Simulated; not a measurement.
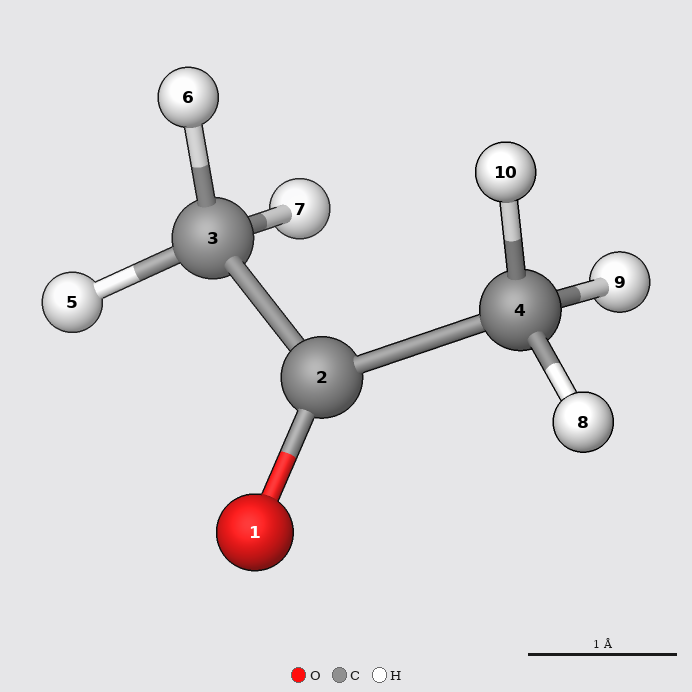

(Drawn from a calculation with the program.)

The view is orthographic, and the bar gives the scale. Charge +1, doublet. Geometry: a fixed input geometry, not necessarily a minimum.

Write Cartesian coordinates in Å in the frame of the picture: x to the right, y up, z towards the viewer, origin at the mean of the atomic positions.

```xyz
10
C3H6O
O   -0.70  -1.62   0.47
C   -0.24  -0.57   0.16
C   -0.99   0.38  -0.75
C    1.10  -0.11   0.67
H   -1.94  -0.05  -1.04
H   -1.15   1.34  -0.25
H   -0.40   0.58  -1.65
H    1.53  -0.87   1.32
H    1.78   0.08  -0.16
H    1.00   0.83   1.23
```
